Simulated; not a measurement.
# Σ3 (111) boundary in fcc Al: structure and resistance, part 2 of 3

Aim: the relaxed structure and the specific resistance of the Σ3 (111) boundary in fcc Al.

unnamed code; plane-wave DFT, PBE, PAW files; relaxation of a bicrystal slab with its lowest layers held; PAW set soft_1 (the session's first sound run).

So far. Step 2 (Relaxing the bicrystal): The largest force component on a free atom ends at 0.0025 eV/Å, under the tolerance of 0.03, after 3 steps.

## (3) Transmission across the boundary

This step: plane-wave DFT, PBE, PAW files; ballistic transport by layer matching (Landauer), zero bias; boundary relaxed in a short slab, bulk layers laid on; PAW set soft_1.

System of this step: Σ3 (111) boundary in fcc Al. The cell holds 19 atoms: 19 Al. Cell: a = 2.862 Å, b = 2.862 Å, c = 50.089 Å, α = 90.0°, β = 90.0°, γ = 120.0°. It derives from Al. Regions: lower grain, 8 atoms (8 Al); boundary, 5 atoms (5 Al); upper grain, 6 atoms (6 Al). Vacuum lies along c.

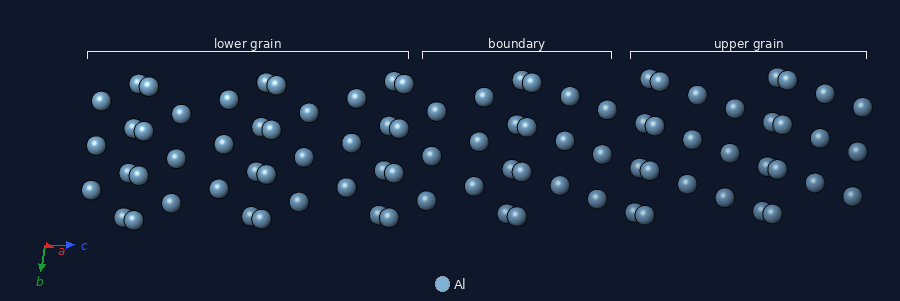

The cell of this step (aluminium light blue). 1×3×1 cells are drawn. Some periodic images of atoms are drawn too.

File input.yaml:

```yaml
crystal:
  lattice:
    - [2.862347037, 0.0, 0.0]
    - [-1.4311735185, 2.4788652485, 0.0]
    - [0.0, 0.0, 50.089015587]
  atoms:
    - { symbol: Al, position: [-3.3333333333, -6.6666666666, 0.0798578282] }
    - { symbol: Al, position: [-3.0, -5.9999999999, 0.1265166922] }
    - { symbol: Al, position: [-2.6666666666, -5.3333333333, 0.1731755563] }
    - { symbol: Al, position: [-2.3333333333, -4.6666666666, 0.2198344204] }
    - { symbol: Al, position: [-2.0, -3.9999999999, 0.2664932844] }
    - { symbol: Al, position: [-1.6666666666, -3.3333333333, 0.3131521485] }
    - { symbol: Al, position: [-1.3333333333, -2.6666666666, 0.3598110125] }
    - { symbol: Al, position: [-1.0, -2.0, 0.4064698766] }
    - { symbol: Al, position: [0.3333333333, 0.6666666667, 0.4531287407] }
    - { symbol: Al, position: [0.6666666667, 0.3333333333, 0.4996935942] }
    - { symbol: Al, position: [0.0, 0.0, 0.5466056598] }
    - { symbol: Al, position: [0.6666666667, 0.3333333333, 0.5937988532] }
    - { symbol: Al, position: [0.3333333333, 0.6666666667, 0.6401889875] }
    - { symbol: Al, position: [-1.0, -2.0, 0.6868478515] }
    - { symbol: Al, position: [-1.3333333333, -2.6666666666, 0.7335067156] }
    - { symbol: Al, position: [-1.6666666666, -3.3333333333, 0.7801655796] }
    - { symbol: Al, position: [-2.0, -3.9999999999, 0.8268244437] }
    - { symbol: Al, position: [-2.3333333333, -4.6666666666, 0.8734833078] }
    - { symbol: Al, position: [-2.6666666666, -5.3333333333, 0.9201421718] }
kpoints:
  mp_grid: { grid: [10, 10, 1] }
hamiltonian:
  xc: pbe
  pseudopotentials: { kind: paw, paw: { folder: soft_1 } }
scf:
  occupations: { method: fermi_dirac, width: 0.1 }
output:
  transmission:
    leads: [[5, 6], [14, 15]]
    kmesh: [26, 26]
    e_range: [-0.1, 0.1]
    de: 0.05
  write_potential: true
  write_density: true
  volumetric_format: npy
  elf: true
```

The run is started by

```sh
$ dft run input.yaml --threads 8 --pin off --max-ram 15360MiB --backend cpu --events-out ev --progress --plain --runs-dir out
```

Numbers of over 12 decimals in the logs are rounded to 6 here.

The log of the run:

```text
[...]
Crystal: 19 atoms, lattice volume = 355.400 Å³
Basis set: ecut = 420 eV, 6983 PW (Γ)
Bands: 48, of which v1, the nominal top of the filled ones, is band 29 counted from 1 (28 counted from 0)
Symmetry: 6 space group operations
[...]
k-points: 14 of 100 (time reversal used)
[...]
SCF iter   1: F=—  HF=-10213.072432 eV  |F-HF|=—  |Δ(HF+E_count)|=         —  Δρ=2.25e-2  dr2=2.48e1  ethr=3.10e-3  ⟨swp⟩=10.7  Hψ=3937  notcnv=0  defer=18
[...]
SCF iter   9: F=-10211.877964 eV  HF=-10211.877964 eV  |F-HF|=6.14e-9  |Δ(HF+E_count)|=  7.28e-12  Δρ=4.14e-7  dr2=7.08e-9  ethr=1.75e-10  ⟨swp⟩=30.4  Hψ=3970  notcnv=0
SCF 1 converged in 9 iterations: F = -10211.877964 eV  dr2 = 7.08e-9
[...]
transmission: 240 of 2380 steps passed
transmission: 480 of 2380 steps passed
[...]
transmission: 2380 of 2380 steps passed
WARN: The input density's exchange-correlation potential varies sharply where the density is thin. Do not read a vacuum level from v_tot or v_xc, or from such a field of the output density. On a cell that repeats whose density bears no net charge and no dipole along the vacuum's axis use v_es (v_loc + v_h of the components); under efield.dipole_correction with no amplitude use v_es + v_field, which holds any external [...]
SCF converged after 9 iterations
Free energy (F): -10211.877964 eV
[...]
Internal energy: -10211.589921 eV  (E = F + TS)
E sigma→0 (E₀):  -10211.733942 eV
Entropy (-TS):   -0.288043 eV (-15.160 meV/atom)
Fermi energy:    6.618936 eV
[...]
--- Band table (eV; the first three rows and the last of 14) ---
  k-point 0: bands = [... 25 lower, 6.7685, 7.5231, 8.3859, 8.9892, 10.0244, 10.2086, 11.6000, 11.6493, ... 15 higher]
  k-point 1: bands = [... 25 lower, 6.9851, 7.7379, 8.5945, 9.2018, 10.2207, 10.4183, 11.7790, 11.8235, ... 15 higher]
  k-point 2: bands = [... 25 lower, 7.6001, 8.3272, 9.1021, 9.6564, 10.1859, 10.4408, 10.4832, 10.5374, ... 15 higher]
  k-point 13: bands = [... 25 lower, 4.8530, 4.9002, 4.9500, 5.0678, 5.0912, 5.2138, 5.3090, 5.4537, ... 15 higher]
--- Transmission ---
  basis      : 61 plane waves across, 34 finite elements along
  points     : 70, standing for a mesh of 26 x 26
  energies   : 5 from -0.100000 to 0.100000 eV about the Fermi level, 0.050000 eV apart; the leads are filled to 0.000000 eV, and channels, transmission and decay are at 0.000000 eV
  crystal 0  : Al1, at the sites [5, 6], period 2.3371 Å, over 23.37 Å; its Hamiltonian steps by up to 20.9 meV
    offset         : up to 0.0000 Å between an atom of the period and one for which it stands
    channels       : 1.359467e0 a spin
    conductance    : none, the energies end too early or step too widely for 300 K: set another output.transmission.e_range or a lower de, or, where they end at an eighth of basis.ecutwfc, a higher one
    slowest decay  : 0.0221 /Å at (0.3462, 0.3077)
[...]
channels       : 1.359467e0 a spin
[...]
slowest decay  : 0.0186 /Å at (0.3462, 0.3077)
  junction   : crystal 0 to crystal 1, 15.22 to 37.21 Å
    transmission   : 1.157027e0 a spin
[...]
```

Elapsed: 20 s, on 8 threads of Arm Neoverse N1, shared host; peak memory 0.96 GiB.

In the SCF lines HF is the Harris–Foulkes energy and dr2 the Hartree energy of the density residual, in eV; the loop may stop once dr2 is under the threshold and the program's other checks hold. Hψ counts applications of the Hamiltonian.

Numbers from this step:

```yaml
free_energy: -10211.8780 eV
energy_at_zero_smearing: -10211.7339 eV
fermi_energy: 6.619 eV
cell_area: 7.095 Å²
transmission_per_spin_nearest_the_fermi_level: 1.157
open_channels_per_spin_nearest_the_fermi_level: 1.359
open_channels_per_spin_upper_lead: 1.359
step_of_the_lead_s_potential: 20.9 meV
step_of_the_upper_lead_s_potential: 18.6 meV
```

Per spin. Table of transmission, zone mean by energy, zero at the Fermi level:

```
energy (eV)  transmission, zone mean
    -0.1000                     1.12
    -0.0500                     1.14
     0.0000                     1.16
     0.0500                     1.17
     0.1000                     1.19
```

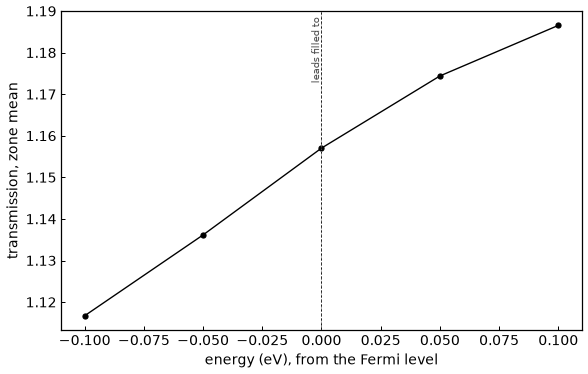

Transmission, zone mean, plotted against energy.

Per spin. The open channels, zone mean by energy, zero at the Fermi level:

```csv
energy (eV),lead,upper lead
-0.1000,1.32,1.32
-0.0500,1.34,1.34
0.0000,1.36,1.36
0.0500,1.37,1.37
0.1000,1.37,1.39
```

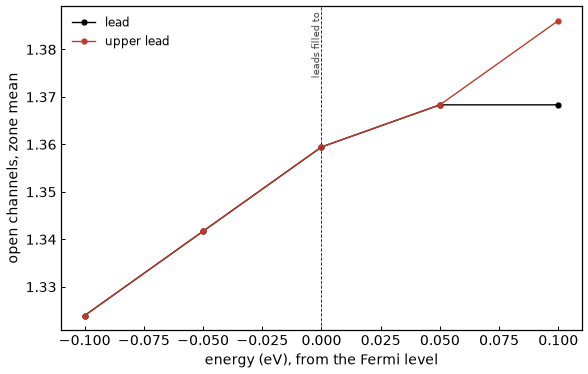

Open channels, zone mean, plotted against energy.

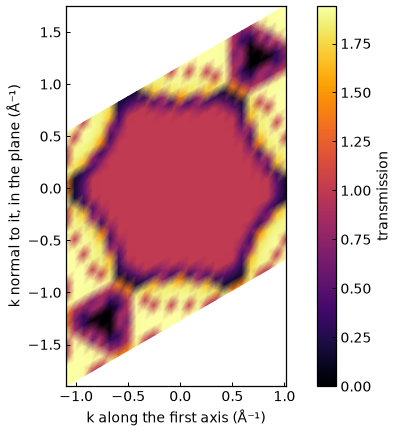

Transmission over k1 and k2. At 0.0000 eV from the Fermi level.

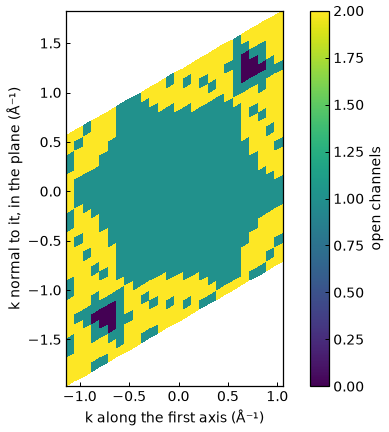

Open channels over k1 and k2. At 0.0000 eV from the Fermi level.

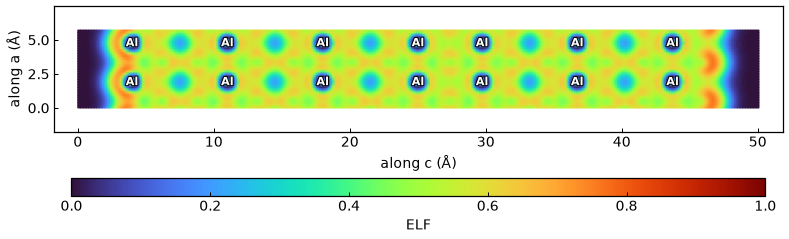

ELF in the ca plane at fractional y = 0.333, with atoms of Al within 0.2 Å of it. It is the smooth field of the valence electrons, not physical close to the nuclei.

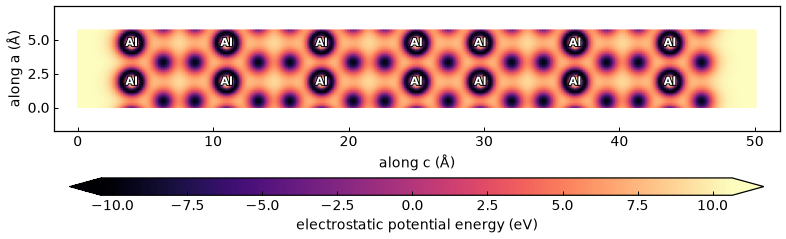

Electrostatic potential energy in the ca plane at fractional y = 0.333, with atoms of Al within 0.2 Å of it. With pseudopotentials it is smooth inside the atoms' cores, unlike the true potential.

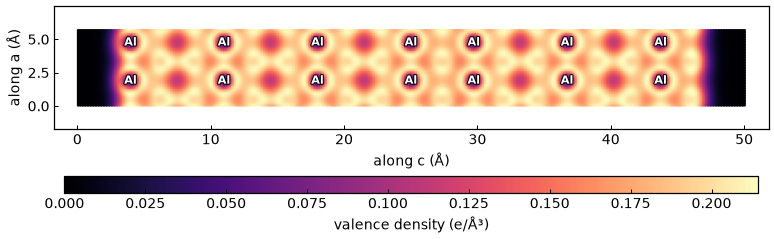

Valence density in the ca plane at fractional y = 0.333, with atoms of Al within 0.2 Å of it. It is the smooth field of the valence electrons, not physical close to the nuclei.

Over the solved energies the transmission per spin lies between 1.12 and 1.19, out of 1.35 channels of the lead on average (up to 1.37).

## (4) Specific resistance

This step: plane-wave DFT, PBE, PAW files; ballistic transport by layer matching (Landauer), zero bias; specific resistance of the boundary; PAW set soft_1.

Numbers from this step:

```yaml
area_resistance: 0.1172 fΩ m²
t_over_the_leads_mean_channel_count: 0.8523
```

Averaged over the energies near the Fermi level, 85.2 % of the channels pass, which makes 0.117 fΩ m².

By hand, with T and the leads' channels N averaged over the energies near the Fermi level: RA = A (h/2e²)(1/T − ½[1/N₁ + 1/N₂]) = 7.095×10⁻²⁰ m² × 12 906 Ω × (1/1.154 − ½[1/1.352 + 1/1.356]) = 0.117 fΩ m².

(Part 2 of 3 ends here.)

[Logs are printed without paths, hosts, clocks, repeated set-up lines and the standing remarks that a program may print on its own settings, such as how far it seeks lower states.]

[Hosts, paths, dates, database ids (printed as entryN), source tags and the programs' standing remarks are cut or masked in the printed files.]
